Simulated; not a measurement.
# ZnBr2 (model cell, started as rutile): following an unstable mode

Wanted: the energy along a soft mode of ZnBr2 (model cell, started as rutile) and the structure at the end.

Program: an electronic-structure code. Level of theory: DFT PBEsol, scalar-relativistic, plane waves, PAW. Results are calculated unless marked as measured.

The structure was built from a prototype and need not be the compound's stable phase.

## Step 1: Starting point

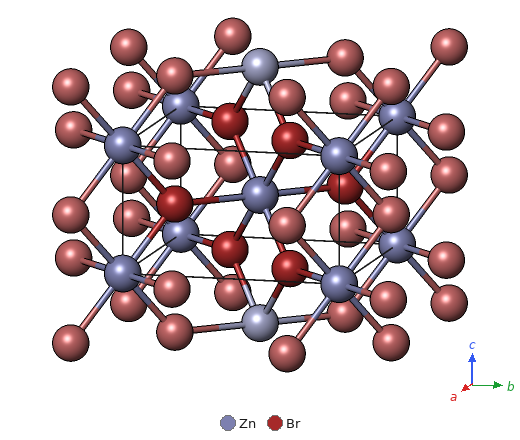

Start, viewed slightly off an axis; zinc blue, bromine red. Some periodic images of atoms are drawn too.

## Step 2: Phonons on a q mesh

The cell comes from relaxations at this level that are not shown. The mesh has a single point along some directions, so zone-edge points there are not solved. Linear response on a 1×1×2 q mesh gives force constants as far as a supercell of that size would.

input.yaml

```yaml
crystal:
  lattice:
    - [6.3778174714, 0.0, 0.0]
    - [0.0, 6.3778174714, 0.0]
    - [0.0, 0.0, 3.7095408363]
  atoms:
    - { symbol: Zn, position: [0.0, 0.0, 0.0] }
    - { symbol: Zn, position: [0.5, 0.5, 0.5] }
    - { symbol: Br, position: [0.3103537835, 0.3103537835, 0.0] }
    - { symbol: Br, position: [0.6896462165, 0.6896462165, 0.0] }
    - { symbol: Br, position: [0.8103537835, 0.1896462165, 0.5] }
    - { symbol: Br, position: [0.1896462165, 0.8103537835, 0.5] }
kpoints:
  mp_grid: { grid: [4, 4, 6] }
hamiltonian:
  xc: pbesol
scf:
  occupations: { method: fixed }
output:
  eigenvalues: true
phonons:
  method: dfpt
  dielectric: true
  rigid_motions: translations
  raman: true
  qmesh: [1, 1, 2]
  temperatures: { t_max: 1000, t_step: 50 }
  qpath:
    path:
      - [[0.0, 0.0, 0.0], [0.0, 0.5, 0.0], [0.5, 0.5, 0.0], [0.0, 0.0, 0.0], [0.0, 0.0, 0.5], [0.0, 0.5, 0.5], [0.5, 0.5, 0.5], [0.0, 0.0, 0.5]]
      - [[0.0, 0.5, 0.0], [0.0, 0.5, 0.5]]
      - [[0.5, 0.5, 0.0], [0.5, 0.5, 0.5]]
    npoints: 10
```

Run with:

```bash
dft run input.yaml --threads 8 --pin off --max-ram 14336MiB --backend cpu --events-out ev --progress --plain --runs-dir out
```

Numbers of over 12 decimals in the logs are rounded to 6 here.

Log:

```text
Warning: phonons: the dynamical matrix that this run interpolates holds no multipole term above the dipole-dipole one, and a site of this crystal is no centre of inversion, so its interpolated transverse optical and acoustic branches and sound speeds can stay off near Gamma, and the density of states and the thermodynamics with them. What a run solves at a wave vector of phonons.qpoints, Gamma apart, where the deck admits one, is free of this, and under fd what a larger phonons.supercell samples
Engine: dft, x86_64-unknown-linux-gnu
Pseudopotentials: kind: paw
Pseudopotential: Zn, paw, valence charge 12, recommended cutoff 420 eV (normal), Zn.paw
Pseudopotential: Br, paw, valence charge 7, recommended cutoff 420 eV (normal), Br.paw
Functional definition: PBEsol
  exchange = pbesol_x
  correlation = pbesol_c
Crystal: 6 atoms, lattice volume = 150.891 Å³
Basis set: ecut = 420 eV, 2969 PW (Γ), exchange–correlation on 96×96×60 points (8 copies of the dense FFT grid, shifted against one another)
Bands: 32, of which v1, the nominal top of the filled ones, is band 26 counted from 1 (25 counted from 0)
Symmetry: 16 space group operations
k-points: 52 of 96 (irreducible under 1 space group operation, time reversal used)
Non-local potential: Zn, projectors of the file, l = 0: 2, l = 1: 2, l = 2: 3, l = 3: 1
Non-local potential: Br, projectors of the file, l = 0: 2, l = 1: 2, l = 2: 2
PAW form: soft (Blöchl's): semilocal exchange-correlation on the pseudo side does not see the compensation charge
PAW frozen core: Zn, regenerated for the run's functional, and the local potential with it (the file was generated under x = pbe(κ = 0.804, μ = 0.219515), c = pbe(β = 0.066725))
PAW frozen core: Br, regenerated for the run's functional, and the local potential with it (the file was generated under x = pbe(κ = 0.804, μ = 0.219515), c = pbe(β = 0.066725))
PAW one-centre angular grid: Zn, 590 points (default); XC on 64 Gauss nodes
PAW one-centre angular grid: Br, 110 points (default); XC on 64 Gauss nodes
Initial density: superposition of atomic densities (neutral atoms: chi_scale 0, normalization atom), corrected by the library's trained network
Initial wavefunctions: pseudopotential atomic-orbital guess
Functional: x = pbesol(κ = 0.804, μ = 0.123457), c = pbesol(β = 0.046)
SCF iter   1: F=—  HF=-17512.164432 eV  |F-HF|=—  |Δ(HF+E_count)|=         —  Δρ=3.34e-3  dr2=1.58e-2  ethr=1.77e-3  ⟨swp⟩=5.9  Hψ=7235  notcnv=0  defer=210
preconditioner: auto → Resta (q_TF=auto, 2.284 Å⁻¹)  ε∞=4.8  [insulator: Δε(μ)=1.734 eV  Ē_g=11.163 eV  n_scr=38 (ndim 8)  ℏωp=21.8 eV  f_vac=0.049  ε∞_Penn≈4.8]
SCF iter   2: F=—  HF=-17512.161998 eV  |F-HF|=—  |Δ(HF+E_count)|=   2.43e-3  Δρ=1.41e-3  dr2=4.83e-3  ethr=3.03e-5  ⟨swp⟩=2.2  Hψ=3429  notcnv=0  defer=208
SCF iter   3: F=—  HF=-17512.161338 eV  |F-HF|=—  |Δ(HF+E_count)|=   6.59e-4  Δρ=1.15e-3  dr2=1.04e-3  ethr=9.29e-6  ⟨swp⟩=2.4  Hψ=2861  notcnv=0  defer=208
SCF iter   4: F=—  HF=-17512.160890 eV  |F-HF|=—  |Δ(HF+E_count)|=   4.48e-4  Δρ=2.16e-4  dr2=4.96e-5  ethr=2.00e-6  ⟨swp⟩=2.0  Hψ=2813  notcnv=0  defer=208
SCF iter   5: F=—  HF=-17512.160902 eV  |F-HF|=—  |Δ(HF+E_count)|=   1.23e-5  Δρ=7.42e-5  dr2=1.34e-5  ethr=9.54e-8  ⟨swp⟩=2.0  Hψ=2913  notcnv=0  defer=193
SCF iter   6: F=—  HF=-17512.160900 eV  |F-HF|=—  |Δ(HF+E_count)|=   2.69e-6  Δρ=1.69e-5  dr2=5.91e-7  ethr=2.58e-8  ⟨swp⟩=2.5  Hψ=3084  notcnv=0  defer=129
SCF iter   7: F=—  HF=-17512.160901 eV  |F-HF|=—  |Δ(HF+E_count)|=   1.34e-6  Δρ=3.34e-6  dr2=2.22e-8  ethr=1.14e-9  ⟨swp⟩=2.4  Hψ=2850  notcnv=0  defer=109
SCF iter   8: F=—  HF=-17512.160901 eV  |F-HF|=—  |Δ(HF+E_count)|=   1.29e-8  Δρ=7.90e-7  dr2=1.92e-9  ethr=4.27e-11  ⟨swp⟩=2.0  Hψ=2744  notcnv=0  defer=109
SCF iter   9: F=-17512.160901 eV  HF=-17512.160901 eV  |F-HF|=1.56e-10  |Δ(HF+E_count)|=   2.22e-9  Δρ=2.01e-7  dr2=9.11e-11  ethr=1.00e-12  ⟨swp⟩=14.3  Hψ=13952  notcnv=0
SCF 1 converged in 9 iterations: F = -17512.160901 eV  dr2 = 9.11e-11
  greatest PAW one-centre occupation: 0.989 electrons in one spin orbital (limit 2), on the Zn atom at site 0 (counted from 0), in its partial waves of l = 2
DFPT response loops at Γ: preconditioner auto → Resta (q_TF=auto, 2.284 Å⁻¹)  ε∞=5.8 (no band partly filled); β = 1.00, the filter's whole step (`scf.mixing.beta` (0.50) is not read by the response loops at its default; to damp them type it under 1.00, their step now; it binds the ground state too); Broyden in place of MSR1
── the response to a field inside a basis, on 8×8×12 k-points: an SCF that follows is theirs, and a resumed run solves both again ──
Bands: 27, of which v1, the nominal top of the filled ones, is band 26 counted from 1 (25 counted from 0)
k-points: 60
Initial density: handed on by an earlier stage of this run
Initial wavefunctions: pseudopotential atomic-orbital guess (no wavefunctions were taken with the density)
Eigensolver: Dense (60 Hₖ)
SCF iter   1: F=—  HF=-17512.130995 eV  |F-HF|=—  |Δ(HF+E_count)|=         —  Δρ=2.05e-4  dr2=2.33e-5  ethr=1.00e-1
preconditioner: auto → Resta (q_TF=auto, 2.284 Å⁻¹)  ε∞=7.4  [insulator: Δε(μ)=1.873 eV  Ē_g=8.647 eV  n_scr=38 (ndim 8)  ℏωp=21.8 eV  f_vac=0.048  ε∞_Penn≈7.4]
SCF iter   2: F=—  HF=-17512.131009 eV  |F-HF|=—  |Δ(HF+E_count)|=   1.41e-5  Δρ=1.37e-4  dr2=1.22e-5  ethr=4.49e-8
SCF iter   3: F=—  HF=-17512.131015 eV  |F-HF|=—  |Δ(HF+E_count)|=   6.24e-6  Δρ=5.72e-5  dr2=2.45e-6  ethr=2.34e-8
SCF iter   4: F=—  HF=-17512.131013 eV  |F-HF|=—  |Δ(HF+E_count)|=   2.25e-6  Δρ=6.77e-6  dr2=4.41e-8  ethr=4.71e-9
SCF iter   5: F=—  HF=-17512.131013 eV  |F-HF|=—  |Δ(HF+E_count)|=   1.09e-7  Δρ=1.96e-6  dr2=6.24e-9  ethr=8.48e-11
SCF iter   6: F=—  HF=-17512.131013 eV  |F-HF|=—  |Δ(HF+E_count)|=   4.58e-9  Δρ=5.09e-7  dr2=7.70e-10  ethr=1.20e-11
SCF iter   7: F=-17512.131013 eV  HF=-17512.131013 eV  |F-HF|=6.18e-11  |Δ(HF+E_count)|=  7.60e-10  Δρ=1.49e-7  dr2=7.77e-11  ethr=1.48e-12
SCF 1 converged in 7 iterations: F = -17512.131013 eV  dr2 = 7.77e-11
  greatest PAW one-centre occupation: 0.989 electrons in one spin orbital (limit 2), on the Zn atom at site 1 (counted from 0), in its partial waves of l = 2
DFPT response loops at Γ: preconditioner auto → Resta (q_TF=auto, 2.284 Å⁻¹)  ε∞=5.7 (no band partly filled); β = 1.00, the filter's whole step (`scf.mixing.beta` (0.50) is not read by the response loops at its default; to damp them type it under 1.00, their step now; it binds the ground state too); Broyden in place of MSR1
DFPT response loops at Γ: mixed as the last ones told, above
[...]
Γ frequencies (cm⁻¹): -46.08 -46.08 -3.44 0.00 0.00 0.00 59.96 76.82 85.60 85.60 87.97 87.97 150.18 164.04 170.11 187.30 194.95 194.95
  ε∞ (high-frequency dielectric tensor):
        4.936162     0.000000     0.000000
        0.000000     4.936162     0.000000
        0.000000     0.000000     5.176417
  softest optical mode at Γ: -46.08 cm⁻¹; the repairs (sum rule, projections) moved no ω² at Γ by more than (1.32 cm⁻¹)²
  Born effective charges Z* (e; rows j = field, columns β = displacement):
    site 0:
         2.60552    0.42114    0.00000
         0.42114    2.60552    0.00000
         0.00000    0.00000    2.89768
    site 1:
         2.60552   -0.42114    0.00000
        -0.42114    2.60552    0.00000
         0.00000    0.00000    2.89768
    site 2:
        -1.30276   -0.69790    0.00000
        -0.69790   -1.30276    0.00000
         0.00000    0.00000   -1.44884
    site 3:
        -1.30276   -0.69790    0.00000
        -0.69790   -1.30276    0.00000
         0.00000    0.00000   -1.44884
    site 4:
        -1.30276    0.69790    0.00000
         0.69790   -1.30276    0.00000
         0.00000    0.00000   -1.44884
    site 5:
        -1.30276    0.69790    0.00000
         0.69790   -1.30276    0.00000
         0.00000    0.00000   -1.44884
  Z* charge neutrality: 6.474e-3 e pre-enforcement
  solved inside a basis spanned on kpoints, on 8×8×12 k-points transformed towards the longest dipole: ε∞ is read to err by 2.6e-2, Z* by 3.3e-2 e (field_mesh: kpoints solves on kpoints); Z* is corrected for what the basis lacks
  Raman tensors (in the event stream and the table raman_tensors.tsv): an entry may err by 8.8e-3 Å², one of the second-order susceptibility by 1.0e-18 pm/V (basis, points and sum rule); their sum over the sites missed zero by 1.776e-15 Å² ahead of its enforcement
  optical modes at Γ without the LO–TO term, one row a degenerate level:
      ω (cm⁻¹)  modes    IR ((D/Å)²/amu)  static Raman (Å⁴/amu)  depolarisation
        -46.08      2            10.7218                 0.0000               —
         -3.44      1             0.0000                 0.2803           0.750
         59.96      1             0.0000                 0.0000               —
         76.82      1             0.0000                 0.0000               —
         85.60      2             0.2517                 0.0000               —
         87.97      2             0.0000                 4.3397           0.750
        150.18      1             0.0000               238.2765           0.012
        164.04      1             8.3502                 0.0000               —
        170.11      1             0.0000                 0.0000               —
        187.30      1             0.0000                 8.5310           0.750
        194.95      2             3.9044                 0.0000               —
  optical modes at Γ + LO–TO along q̂ = [1.0000, 0.0000, 0.0000]:
      ω (cm⁻¹)  modes    IR ((D/Å)²/amu)  static Raman (Å⁴/amu)  depolarisation
        -46.08      1             5.3609                 0.0000               —
         -3.44      1             0.0000                 0.2803           0.750
         59.96      1             0.0000                 0.0000               —
         76.82      1             0.0000                 0.0000               —
         81.78      1             0.3218                 0.0000               —
         85.60      1             0.1259                 0.0000               —
         87.97      2             0.0000                 4.3397           0.750
        107.34      1             3.1481                 0.0000               —
        150.18      1             0.0000               238.2765           0.012
        164.04      1             8.3502                 0.0000               —
        170.11      1             0.0000                 0.0000               —
        187.30      1             0.0000                 8.5310           0.750
        194.95      1             1.9522                 0.0000               —
        215.18      1             3.9690                 0.0000               —
  optical modes at Γ + LO–TO along q̂ = [0.0000, 1.0000, 0.0000]:
      ω (cm⁻¹)  modes    IR ((D/Å)²/amu)  static Raman (Å⁴/amu)  depolarisation
        -46.08      1             5.3609                 0.0000               —
         -3.44      1             0.0000                 0.2803           0.750
         59.96      1             0.0000                 0.0000               —
         76.82      1             0.0000                 0.0000               —
         81.78      1             0.3218                 0.0000               —
         85.60      1             0.1259                 0.0000               —
         87.97      2             0.0000                 4.3397           0.750
        107.34      1             3.1481                 0.0000               —
        150.18      1             0.0000               238.2765           0.012
        164.04      1             8.3502                 0.0000               —
        170.11      1             0.0000                 0.0000               —
        187.30      1             0.0000                 8.5310           0.750
        194.95      1             1.9522                 0.0000               —
        215.18      1             3.9690                 0.0000               —
  optical modes at Γ + LO–TO along q̂ = [0.0000, 0.0000, 1.0000]:
      ω (cm⁻¹)  modes    IR ((D/Å)²/amu)  static Raman (Å⁴/amu)  depolarisation
        -46.08      2            10.7218                 0.0000               —
         -3.44      1             0.0000                 0.2803           0.750
         59.96      1             0.0000                 0.0000               —
         76.82      1             0.0000                 0.0000               —
         85.60      2             0.2517                 0.0000               —
         87.97      2             0.0000                 4.3397           0.750
        150.18      1             0.0000               238.2765           0.012
        170.11      1             0.0000                 0.0000               —
        187.30      1             0.0000                 8.5310           0.750
        194.95      2             3.9044                 0.0000               —
        222.96      1             8.3502                 0.0000               —
--- Phonons (arbitrary-q DFPT): 2 irreducible q on the 1×1×2 mesh ---
  q = [0.0000, 0.0000, 0.0000] (star 1, of the zone-centre solve; hermiticity 8.77e-6, symmetrization 4.14e-6): -46.08 -46.08 -3.44 -0.00 -0.00 -0.00 59.96 76.82 85.60 85.60 87.97 87.97 150.18 164.04 170.11 187.30 194.95 194.95
  q = [0.0000, 0.0000, -0.5000] (star 1, 4 solved perturbations in 136 linear systems a pass and spin channel, the states on 40 of 96 k-point pairs; hermiticity 2.93e-7, symmetrization 1.08e-12): -51.01 -51.01 49.98 49.98 51.78 51.78 67.32 67.32 106.37 106.37 137.38 137.38 154.98 154.98 173.51 173.51 205.29 205.29
  sum rule: each row above includes the acoustic sum rule's correction from the zone centre's row sums; it moved no ω² by more than (0.39 cm⁻¹)²
  mesh force constants: q→R imaginary residual 0.00e0; ASR residual 3.614e-5 → 0.000e0 eV/Å²; symmetrization residual 4.441e-15 eV/Å²
  interpolated dispersion: 94 rows × 18 modes
  density of states and harmonic sums: on the 10×10×18 q-mesh, interpolated from the force constants of a 1×1×2 supercell (with the dipole–dipole term)
  largest difference from the sums on the solved wave vectors: F 6.83e-1 eV, S 9.12e-4 and C_V 2.29e-4 eV/K
  zero-point energy: 0.113567 eV/cell   skipped modes (ω ≤ 0): 285, of them read as no rigid motion or as one in doubt: 282 (1.337e0 modes/cell left out, lowest -52.48 cm⁻¹)   left out of the sums: 7.44e-2 of the cell's modes: C_V's classical limit lies that fraction below 3 k_B per atom; for a crystal, a wire or a layer, F and S can be off by more, and a phonons.interpolated_qmesh denser along its periods is the remedy for the sampling
[key lines of the parts left out:]
SCF converged after 9 iterations
Free energy (F): -17512.160901 eV
Fermi energy:    3.815383 eV
```

Run time: 3.2 min. Hardware: 8 threads of Intel Xeon 6975P-C (Granite Rapids), shared host; peak memory 3.6 GiB; 20 min of CPU time.

The column dr2 measures how far the density is from self-consistency, as an energy; F and HF (Harris–Foulkes) agree once it is small.

Numbers from this step:

* gap on the k-mesh: 1.788 eV
* volume per atom: 25.15 Å³
* sum-rule residual before enforcement: 3.61e-5 eV/Å²
* miss of the charge sum rule: 0.006474 e
* estimated error of the dielectric tensor: 0.02650
* estimated error of the Born charges: 0.03295 e
* point group: 4/mmm
* highest optical mode at the zone centre (no LO-TO term): 194.9 cm⁻¹
* lowest optical zone-centre mode: -46.08 cm⁻¹
* mean high-frequency dielectric constant: 5.016
* largest Born charge (third of the trace): 2.703 e
* top of the zone-centre spectrum with the field: 223.0 cm⁻¹
* lowest mode on the q mesh (acoustic modes at Γ apart): -51.01 cm⁻¹
* highest frequency at a solved wavevector (no LO-TO term at Γ): 205.3 cm⁻¹

Frequencies (cm⁻¹) solved at each irreducible wavevector; negative means imaginary. Frequencies by wavevector, by row:

```
q in reciprocal lattice units  star  mode 1  mode 2  mode 3  mode 4  mode 16  mode 17  mode 18
                        0 0 0     1   -46.1   -46.1    -3.4       0    187.3    194.9    194.9
                     0 0 -0.5     1     -51     -51      50      50    173.5    205.3    205.3
```

Symmetry leaves 2 wavevectors to solve. The lowest mode among them, the acoustic zeros apart, lies at q = (0, 0, -0.5) and is imaginary, 51.0i cm⁻¹, so the energy falls along it.

The log warns of the k mesh: “the force constants stand on the 4×4×6 k-mesh, whose period is 9.90 times the interband length at k = (0.0000, 0.0000, 0.0000), direct gap 1.788 eV, under 14: take them and everything formed from them as unconverged”.

## Step 3: The mode frozen in, largest atomic shift 0 Å

The mode followed lies at q = (0, 0, -0.5) with frequency 51.0i cm⁻¹ and is 2-fold degenerate, the softest among the wavevectors solved. At small amplitude the distorted cell has space group no. 92 by a symmetry search on the positions. The undistorted cell that holds it gives the zero of energy on the same k mesh.

System of this step: ZnBr2 (model cell, started as rutile). Symmetry: P4_2/mnm, No. 136, tetragonal system. The conventional cell has a = 6.378 Å, b = 6.378 Å, c = 3.710 Å, α = 90.00°, β = 90.00°, γ = 90.00°. Nearest to Zn lie 6 Br at 2.52 to 2.80 Å. Br has 3 Zn at 2.52 to 2.80 Å nearest. Farther neighbours and most contacts between anions are not listed.

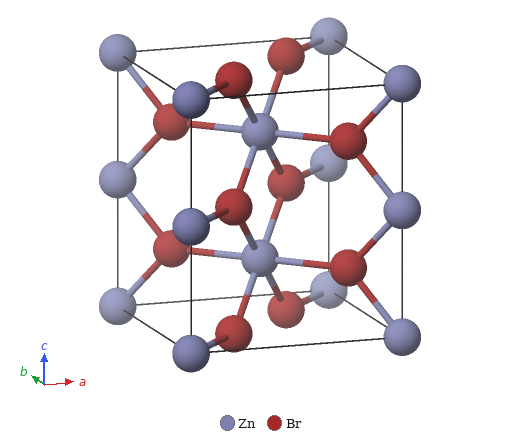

The cell of this step (zinc blue, bromine red). Some periodic images of atoms are drawn too.

input.yaml

```yaml
crystal:
  lattice:
    - [6.3778174714, 0.0, 0.0]
    - [0.0, 6.3778174714, 0.0]
    - [0.0, 0.0, 7.4190816726]
  atoms:
    - { symbol: Zn, position: [0.0, 0.0, 0.0] }
    - { symbol: Zn, position: [0.0, 0.0, 0.5] }
    - { symbol: Zn, position: [0.5, 0.5, 0.25] }
    - { symbol: Zn, position: [0.5, 0.5, 0.75] }
    - { symbol: Br, position: [0.3103537835, 0.3103537835, 0.0] }
    - { symbol: Br, position: [0.3103537835, 0.3103537835, 0.5] }
    - { symbol: Br, position: [0.6896462165, 0.6896462165, 0.0] }
    - { symbol: Br, position: [0.6896462165, 0.6896462165, 0.5] }
    - { symbol: Br, position: [0.8103537835, 0.1896462165, 0.25] }
    - { symbol: Br, position: [0.8103537835, 0.1896462165, 0.75] }
    - { symbol: Br, position: [0.1896462165, 0.8103537835, 0.25] }
    - { symbol: Br, position: [0.1896462165, 0.8103537835, 0.75] }
kpoints:
  mp_grid: { grid: [4, 4, 4] }
hamiltonian:
  xc: pbesol
scf:
  occupations: { method: gaussian, width: 0.02 }
output:
  forces: true
  stress: true
  eigenvalues: true
```

Log:

```text
[...]
Crystal: 12 atoms, lattice volume = 301.783 Å³
Basis set: ecut = 420 eV, 5909 PW (Γ), exchange–correlation on 90×90×100 points (8 copies of the dense FFT grid, shifted against one another)
Bands: 64, of which v1, the nominal top of the filled ones, is band 52 counted from 1 (51 counted from 0)
Symmetry: 32 space group operations
[...]
k-points: 18 of 64
[...]
k-point 0: bands = [... 48 lower, 3.4184, 3.4923, 3.4923, 3.8151, 5.6035, 7.3239, 7.3239, 8.3715, ... 4 higher]
  k-point 1: bands = [... 48 lower, 3.1244, 3.5285, 3.5285, 3.7336, 6.2225, 6.8790, 8.1804, 8.8756, ... 4 higher]
  k-point 2: bands = [... 48 lower, 3.4210, 3.4210, 3.4812, 3.4812, 6.7399, 6.7399, 9.0808, 9.0808, ... 4 higher]
  k-point 17: bands = [... 48 lower, 3.3703, 3.3703, 3.3703, 3.3703, 7.5982, 7.5982, 7.5982, 7.5982, ... 4 higher]
[key lines of the parts left out:]
SCF converged after 8 iterations
Free energy (F): -35024.324666 eV
Fermi energy:    4.709339 eV
P = ⅓ Tr σ = -0.0037 GPa (-0.037 kbar)
```

The job ended after 3.5 s (8 threads; peak memory 1.3 GiB; 22 s of CPU time).

This step gave:

```yaml
pressure: -0.003726 GPa
energy_from_the_undistorted_cell: 0 meV/atom
```

At this level the gap is 1.79 eV on the k-mesh of the self-consistent run, which can miss the band edges.

(Part 1 of 2 ends here.)

[Logs are printed without paths, hosts, clocks, repeated set-up lines and the standing remarks that a program may print on its own settings, such as how far it seeks lower states.]

[Hosts, paths, dates, database ids (printed as entryN), source tags and the programs' standing remarks are cut or masked in the printed files.]
